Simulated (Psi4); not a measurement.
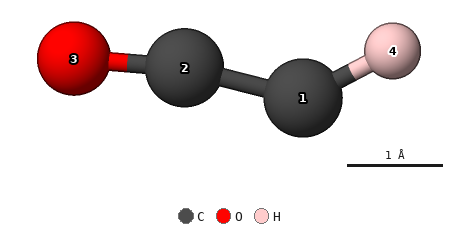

*The structure (ball-and-stick view, seen on its broad side; atoms are numbered from 1 in the order of the input).*

C2HO: excited-state calculation

The run: excited-state calculation of C2HO, multiplicity 2, SMILES C#C[O]. Method and program: TDDFT (PBE0)/pcseg-1, UKS (Psi4 1.11).

The geometry was optimised with PBE0/pcseg-1.

### Input file (job.in)
```python
memory 1600 MB

molecule system {
  0 2
  C     -0.564421     0.183463    -0.412343
  C      0.354028    -0.385557     0.295461
  O      1.101071    -1.070799     0.886491
  H     -0.856079     1.183048    -0.693898
  units angstrom
  symmetry c1
}

set {
  basis pcseg-1
  reference uks
  save_jk true
}

from psi4.driver.procrouting.response.scf_response import tdscf_excitations
result, w = energy('pbe0', return_wfn=True)
states = tdscf_excitations(w, states=6, tda=False)
print_variables()
```

Run as:
```bash
psi4 -i job.in -o job.out -n 1
```

### What the program printed
```
Psi4 1.11 release

   => Loading Basis Set <=

    Name: PCSEG-1
    Role: ORBITAL
    Keyword: BASIS

         ---------------------------------------------------------
                                   SCF
                              UKS Reference
                        1 Threads,   1525 MiB Core
         ---------------------------------------------------------

  ==> Geometry <==

    Molecular point group: c1
    Full point group: C1

    Geometry (in Angstrom), charge = 0, multiplicity = 2:

       Center              X                  Y                   Z               Mass
    ------------   -----------------  -----------------  -----------------  -----------------
         C           -0.911325692470     0.631241888604    -0.706894929563    12.000000000000
         C            0.007123307530     0.062221888604     0.000909070437    12.000000000000
         O            0.754166307530    -0.623020111396     0.591939070437    15.994914619570
         H           -1.202983692470     1.630826888604    -0.988449929563     1.007825032230

  Running in c1 symmetry.

  Rotational constants: A =     39.64086  B =      0.36331  C =      0.36001 [cm^-1]
  Rotational constants: A = 1188403.02553  B =  10891.80542  C =  10792.88778 [MHz]
  Nuclear repulsion =   52.366538596100057

  Charge       = 0
  Multiplicity = 2
  Electrons    = 21
  Nalpha       = 11
  Nbeta        = 10

  ==> Algorithm <==

  SCF Algorithm Type is DF.
  DIIS enabled.
  MOM disabled.
  Fractional occupation disabled.
  Guess Type is SAD.
  Energy threshold   = 1.00e-06
  Density threshold  = 1.00e-06
  Integral threshold = 1.00e-12

  ==> Primary Basis <==

  Basis Set: PCSEG-1
    Blend: PCSEG-1
    Number of shells: 21
    Number of basis functions: 47
    Number of Cartesian functions: 50
    Spherical Harmonics?: true
    Max angular momentum: 2

  ==> DFT Potential <==

   => LibXC <=

    Version 7.1.2

   => Composite Functional: PBE0 <=

    PBE0 Hyb-GGA Exchange-Correlation Functional

    Deriv               =              1
    GGA                 =           TRUE
    Meta                =          FALSE

    Exchange Hybrid     =           TRUE
    MP2 Hybrid          =          FALSE

   => Exchange Functionals <=

    0.7500   Perdew, Burke & Ernzerhof

   => Exact (HF) Exchange <=

    0.2500               HF

   => Correlation Functionals <=

    1.0000   Perdew, Burke & Ernzerhof

   => LibXC Density Thresholds  <==

    XC_HYB_GGA_XC_PBEH:  1.00E-15

   => Molecular Quadrature <=

    Radial Scheme          =       TREUTLER
    Pruning Scheme         =           NONE
    Nuclear Scheme         =       TREUTLER

    Blocking Scheme        =         OCTREE
    BS radius alpha        =              1
    Pruning alpha          =              1
    Radial Points          =             75
    Spherical Points       =            302
    Total Points           =          86719
    Total Blocks           =            712
    Max Points             =            256
    Max Functions          =             47
    Weights Tolerance      =       1.00E-15

   => Loading Basis Set <=

    Name: (PCSEG-1 AUX)
    Role: JKFIT
    Keyword: DF_BASIS_SCF

  ==> Integral Setup <==

  DFHelper Memory: AOs need 0.005 GiB; user supplied 1.014 GiB.
  SCF_SUBTYPE=INCORE selected. In-core MEM_DF algorithm will be used.
  Using in-core AOs.

  ==> MemDFJK: Density-Fitted J/K Matrices <==

    J tasked:                   Yes
    K tasked:                   Yes
    wK tasked:                   No
    Memory [MiB]:              1038
    Algorithm:                 Core
    Schwarz Cutoff:           1E-12
    Mask sparsity (%):       0.3622
    Fitting Condition:        1E-10

   => Auxiliary Basis Set <=

  Basis Set: (PCSEG-1 AUX)
    Blend: DEF2-UNIVERSAL-JKFIT
    Number of shells: 81
    Number of basis functions: 245
    Number of Cartesian functions: 291
    Spherical Harmonics?: true
    Max angular momentum: 4

  Cached 100.0% of DFT collocation blocks in 0.104 [GiB].

  Minimum eigenvalue in the overlap matrix is 3.5083945217E-03.
  Reciprocal condition number of the overlap matrix is 8.8369676545E-04.
    Using symmetric orthogonalization.

  ==> Pre-Iterations <==

  SCF Guess: Superposition of Atomic Densities via on-the-fly atomic UHF (no occupation information).

   -------------------------
    Irrep   Nso     Nmo
   -------------------------
     A         47      47
   -------------------------
    Total      47      47
   -------------------------

  ==> Iterations <==

                           Total Energy        Delta E     RMS |[F,P]|

   @DF-UKS iter SAD:  -151.14237048229120   -1.51142e+02   0.00000e+00
   @DF-UKS iter   1:  -151.62244845152674   -4.80078e-01   9.12289e-03 DIIS/ADIIS
   @DF-UKS iter   2:  -151.64962668441987   -2.71782e-02   8.36126e-03 DIIS/ADIIS
   @DF-UKS iter   3:  -151.71595449241227   -6.63278e-02   2.23555e-03 DIIS/ADIIS
   @DF-UKS iter   4:  -151.72026485404294   -4.31036e-03   5.22314e-04 DIIS/ADIIS
   @DF-UKS iter   5:  -151.72040996603295   -1.45112e-04   3.73268e-04 DIIS/ADIIS
   @DF-UKS iter   6:  -151.72059468526959   -1.84719e-04   5.37175e-05 DIIS
   @DF-UKS iter   7:  -151.72060589719197   -1.12119e-05   1.79880e-05 DIIS
   @DF-UKS iter   8:  -151.72060817467818   -2.27749e-06   6.90446e-06 DIIS
   @DF-UKS iter   9:  -151.72060854000327   -3.65325e-07   2.23216e-06 DIIS
   @DF-UKS iter  10:  -151.72060858463956   -4.46363e-08   7.67863e-07 DIIS
  Energy and wave function converged.

  ==> Post-Iterations <==

   Electrons on quadrature grid:
      Nalpha   =   10.9999999943 ; deviation = -5.738e-09
      Nbeta    =   10.0000000410 ; deviation = 4.102e-08
      Ntotal   =   21.0000000353 ; deviation = 3.528e-08

   @Spin Contamination Metric:   9.652519642E-03
   @S^2 Expected:                7.500000000E-01
   @S^2 Observed:                7.596525196E-01
   @S   Expected:                5.000000000E-01
   @S   Observed:                5.000000000E-01

    Orbital Energies [Eh]
    ---------------------

    Alpha Occupied:

       1A    -19.285064     2A    -10.354578     3A    -10.281137
       4A     -1.170394     5A     -0.826969     6A     -0.579468
       7A     -0.535463     8A     -0.503969     9A     -0.479108
      10A     -0.315170    11A     -0.292452

    Alpha Virtual:

      12A      0.010757    13A      0.035582    14A      0.070509
      15A      0.180289    16A      0.262039    17A      0.389992
      18A      0.415483    19A      0.432385    20A      0.478863
      21A      0.489389    22A      0.615150    23A      0.699737
      24A      0.725130    25A      0.906239    26A      0.937441
      27A      0.993861    28A      1.024494    29A      1.330478
      30A      1.447760    31A      1.455188    32A      1.539377
      33A      1.666298    34A      1.681251    35A      1.772168
      36A      1.974552    37A      1.990849    38A      2.153541
      39A      2.213271    40A      2.251267    41A      2.386699
      42A      2.475722    43A      2.898739    44A      2.999198
      45A      3.041522    46A      3.336227    47A      3.490728

    Beta Occupied:

       1A    -19.276331     2A    -10.355251     3A    -10.268785
       4A     -1.155581     5A     -0.793049     6A     -0.567033
       7A     -0.526247     8A     -0.474762     9A     -0.459051
      10A     -0.276454

    Beta Virtual:

      11A     -0.162775    12A      0.015406    13A      0.077435
      14A      0.084455    15A      0.184589    16A      0.274525
      17A      0.416156    18A      0.423156    19A      0.437924
      20A      0.485254    21A      0.527137    22A      0.622618
      23A      0.710183    24A      0.729877    25A      0.935466
      26A      0.943736    27A      1.010059    28A      1.033500
      29A      1.359865    30A      1.473256    31A      1.473938
      32A      1.542015    33A      1.682213    34A      1.690560
      35A      1.789826    36A      2.008564    37A      2.022885
      38A      2.162378    39A      2.234770    40A      2.271237
      41A      2.412386    42A      2.481039    43A      2.901784
      44A      3.007217    45A      3.064725    46A      3.341856
      47A      3.497183

    Final Occupation by Irrep:
              A
    DOCC [    10 ]
    SOCC [     1 ]
    NA   [    11 ]
    NB   [    10 ]

  @DF-UKS Final Energy:  -151.72060858463956

   => Energetics <=

    Nuclear Repulsion Energy =             52.3665385961000567
    One-Electron Energy =                -308.8260039971227116
    Two-Electron Energy =                 119.5327855647063444
    DFT Exchange-Correlation Energy =     -14.7939287483232143
    Empirical Dispersion Energy =           0.0000000000000000
    VV10 Nonlocal Energy =                  0.0000000000000000
    Total Energy =                       -151.7206085846395638

  UHF NO Occupations:
  HONO-2 :    9  A 1.9988919
  HONO-1 :   10  A 1.9967628
  HONO-0 :   11  A 1.0000000
  LUNO+0 :   12  A 0.0032372
  LUNO+1 :   13  A 0.0011081
  LUNO+2 :   14  A 0.0003489
  LUNO+3 :   15  A 0.0000629

Computation Completed

Properties will be evaluated at   0.000000,   0.000000,   0.000000 [a0]

Properties computed using the SCF density matrix

 Multipole Moments:

 ------------------------------------------------------------------------------------
     Multipole            Electronic (a.u.)      Nuclear  (a.u.)        Total (a.u.)
 ------------------------------------------------------------------------------------

 L = 1.  Multiply by 2.5417464519 to convert [e a0] to [Debye]
 Dipole X            :          0.9834033           -1.1241367           -0.1407334
 Dipole Y            :         -0.8336090            1.5258568            0.6922478
 Dipole Z            :          0.7734409           -0.9237974           -0.1503565
 Magnitude           :                                                    0.7222326

 ------------------------------------------------------------------------------------

	total time  =          3 seconds =       0.05 minutes

******************************************************************************************
**********                               WARNING                                **********
**********       The names of excited state variables changed between 1.5       **********
**********     and 1.6. For a quick solution, remove the symmetry specifier     **********
**********   from the variable name. For full details, see 'Notes on Psivars'   **********
**********                        in the documentation.                         **********
******************************************************************************************

         ---------------------------------------------------------
                         TDSCF excitation energies
         ---------------------------------------------------------

  ==> Options <==

     Residual threshold  : 1.0000e-04
     Initial guess       : denominators
     Reference           : UHF
     Solver type         : RPA (Hamiltonian)

  ==> Requested Excitations <==

      6 singlet states with A symmetry

  ==> Seeking the lowest 6 singlet states with A symmetry

                        Generalized Hamiltonian Solver

  ==> Options <==

    Max number of iterations        = 60
    Eigenvector tolerance           = 1.0000e-04
    Max number of expansion vectors = 1200

  => Iterations <=
                              Max[D[value]]     Max[|R|]   # vectors
  HamiltonianSolver iter   1:   2.40054e-01  1.92507e-01     24
  HamiltonianSolver iter   2:   1.09861e-02  6.65587e-02     36
  HamiltonianSolver iter   3:   8.70605e-04  2.24659e-02     48
  HamiltonianSolver iter   4:   9.80287e-05  5.28008e-03     60
  HamiltonianSolver iter   5:   4.74049e-06  1.29312e-03     72
  HamiltonianSolver iter   6:   3.03676e-07  2.24914e-04     78
  HamiltonianSolver iter   7:   7.40779e-09  6.43814e-05     80      Converged

******************************************************************************************
**********                               WARNING                                **********
**********  Length-gauge rotatory strengths are **NOT** gauge-origin invariant  **********
******************************************************************************************

                                    Excitation Energy         Total Energy        Oscillator Strength             Rotatory Strength
     #   Sym: GS->ES (Trans)        au              eV              au          au (length)    au (velocity)    au (length)    au (velocity)
    ---- -------------------- --------------- --------------- --------------- --------------- --------------- --------------- ---------------
     1        A->A (1 A)       0.01399         0.38057        -151.70662       0.0002          0.0093          0.0000          0.0000
     2        A->A (1 A)       0.16856         4.58663        -151.55205       0.0005          0.0004         -0.0000         -0.0000
     3        A->A (1 A)       0.20612         5.60870        -151.51449       0.0086          0.0093         -0.0000         -0.0000
     4        A->A (1 A)       0.20734         5.64205        -151.51327       0.0002          0.0006          0.0000          0.0000
     5        A->A (1 A)       0.23138         6.29618        -151.48923       0.0031          0.0026         -0.0000         -0.0000
     6        A->A (1 A)       0.23887         6.49991        -151.48174       0.0002          0.0015         -0.0000         -0.0000

Contributing excitations and de-excitations
Only contributions with abs(coeff) > 1.00e-01 will be printed:

Excited State    1 (1 A):   0.01399 au   3257.82 nm f = 0.0002
Alpha orbitals:
  Sums of squares: Xssq =  3.344274e-03; Yssq =  2.858305e-03; Xssq - Yssq =  4.859694e-04
Beta orbitals:
  Sums of squares: Xssq =  1.041509e+00; Yssq =  4.199510e-02; Xssq - Yssq =  9.995140e-01
     10a (b) ->  11a (b)    1.018172 (103.667%)
     10a (b) <-  11a (b)    0.198053 ( 3.923%)

Excited State    2 (1 A):   0.16856 au   270.32 nm f = 0.0005
Alpha orbitals:
  Sums of squares: Xssq =  4.316051e-01; Yssq =  1.325191e-02; Xssq - Yssq =  4.183532e-01
     10a (a) ->  13a (a)   -0.113416 ( 1.286%)
     11a (a) ->  12a (a)   -0.636711 (40.540%)
     11a (a) <-  12a (a)   -0.102619 ( 1.053%)
Beta orbitals:
  Sums of squares: Xssq =  5.946812e-01; Yssq =  1.303441e-02; Xssq - Yssq =  5.816468e-01
     10a (b) ->  12a (b)    0.762143 (58.086%)
     10a (b) <-  12a (b)    0.105831 ( 1.120%)

Excited State    3 (1 A):   0.20612 au   221.06 nm f = 0.0086
Alpha orbitals:
  Sums of squares: Xssq =  1.071897e-01; Yssq =  8.601892e-03; Xssq - Yssq =  9.858781e-02
      8a (a) ->  13a (a)    0.163186 ( 2.663%)
      9a (a) ->  12a (a)    0.111626 ( 1.246%)
     10a (a) ->  13a (a)   -0.223539 ( 4.997%)
     11a (a) ->  12a (a)   -0.106261 ( 1.129%)
Beta orbitals:
  Sums of squares: Xssq =  9.043178e-01; Yssq =  2.905595e-03; Xssq - Yssq =  9.014122e-01
      9a (b) ->  11a (b)    0.931476 (86.765%)
     10a (b) ->  12a (b)   -0.147990 ( 2.190%)

Excited State    4 (1 A):   0.20734 au   219.75 nm f = 0.0002
Alpha orbitals:
  Sums of squares: Xssq =  1.662608e-01; Yssq =  2.505527e-03; Xssq - Yssq =  1.637552e-01
     10a (a) ->  12a (a)   -0.280834 ( 7.887%)
     11a (a) ->  13a (a)   -0.289715 ( 8.393%)
Beta orbitals:
  Sums of squares: Xssq =  8.380382e-01; Yssq =  1.793497e-03; Xssq - Yssq =  8.362448e-01
      8a (b) ->  11a (b)    0.853277 (72.808%)
     10a (b) ->  14a (b)    0.314243 ( 9.875%)

Excited State    5 (1 A):   0.23138 au   196.92 nm f = 0.0031
Alpha orbitals:
  Sums of squares: Xssq =  7.256094e-01; Yssq =  2.504701e-03; Xssq - Yssq =  7.231047e-01
     10a (a) ->  12a (a)   -0.578923 (33.515%)
     11a (a) ->  13a (a)   -0.617772 (38.164%)
Beta orbitals:
  Sums of squares: Xssq =  2.796198e-01; Yssq =  2.724550e-03; Xssq - Yssq =  2.768953e-01
      8a (b) ->  11a (b)   -0.470048 (22.094%)
     10a (b) ->  14a (b)    0.213538 ( 4.560%)

Excited State    6 (1 A):   0.23887 au   190.75 nm f = 0.0002
Alpha orbitals:
  Sums of squares: Xssq =  9.981024e-01; Yssq =  1.566770e-03; Xssq - Yssq =  9.965356e-01
     10a (a) ->  12a (a)   -0.728514 (53.073%)
     11a (a) ->  13a (a)    0.679830 (46.217%)
Beta orbitals:
  Sums of squares: Xssq =  3.537702e-03; Yssq =  7.333345e-05; Xssq - Yssq =  3.464369e-03

******************************************************************************************
**********                               WARNING                                **********
**********       The names of excited state variables changed between 1.5       **********
**********     and 1.6. For a quick solution, remove the symmetry specifier     **********
**********   from the variable name. For full details, see 'Notes on Psivars'   **********
**********                        in the documentation.                         **********
******************************************************************************************

  Variable Map:
  ----------------------------------------------------------------------------
  "CURRENT ENERGY"              =>    -151.720608584640
  "CURRENT REFERENCE ENERGY"    =>    -151.720608584640
  "DD SOLVATION ENERGY"         =>       0.000000000000
  "DFT FUNCTIONAL TOTAL ENERGY" =>    -151.720608584640
  "DFT TOTAL ENERGY"            =>    -151.720608584640
  "DFT VV10 ENERGY"             =>       0.000000000000
  "DFT XC ENERGY"               =>     -14.793928748323
  "GRID ELECTRONS ALPHA"        =>      10.999999994262
  "GRID ELECTRONS BETA"         =>      10.000000041021
  "GRID ELECTRONS TOTAL"        =>      21.000000035283
  "NUCLEAR REPULSION ENERGY"    =>      52.366538596100
  "ONE-ELECTRON ENERGY"         =>    -308.826003997123
  "PCM POLARIZATION ENERGY"     =>       0.000000000000
  "PE ENERGY"                   =>       0.000000000000
  "SCF ITERATION ENERGY"        =>    -151.720608584640
  "SCF ITERATIONS"              =>      10.000000000000
  "SCF TOTAL ENERGY"            =>    -151.720608584640
  "TWO-ELECTRON ENERGY"         =>     119.532785564706
  "XC GRID RADIAL POINTS"       =>      75.000000000000
  "XC GRID SPHERICAL POINTS"    =>     302.000000000000
  "XC GRID TOTAL POINTS"        =>   86719.000000000000

  Array Variable Map:
  ----------------------------------------------------------------------------
  "CURRENT DIPOLE"              =>      -0.140733428443 ... -0.150356493087 1 by 3
  "SCF DIPOLE"                  =>      -0.140733428443 ... -0.150356493087 1 by 3
  "SCF TOTAL ENERGIES"          =>    -151.142370482291 ... -151.720608584640 1 by 11

    Psi4 run time: 0:00:19.33
```

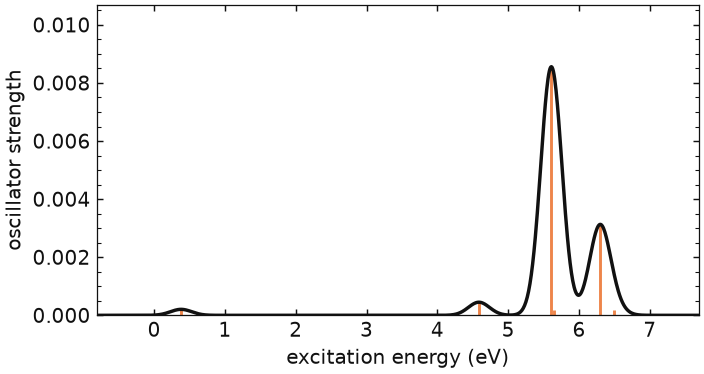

*Computed excitations as sticks (degenerate states added up, dark ones marked on the axis), with a Gaussian envelope of 0.35 eV full width at half maximum, scaled to the tallest.*

Of the 6 states the lowest lies at 0.38 eV (f = 0.000); the strongest line is at 5.61 eV, or 221 nm (f = 0.009).

### Results in brief

```csv
quantity,value
outcome,converged
total energy,−151.720609 hartree
basis functions,47
⟨S²⟩,0.760
dipole moment,1.84 D
lowest excitation,0.38 eV
hardware,"1 thread of AMD EPYC (Zen 3), 64 GiB of memory available, shared host"
wall time,21 s
peak memory,0.31 GiB
```
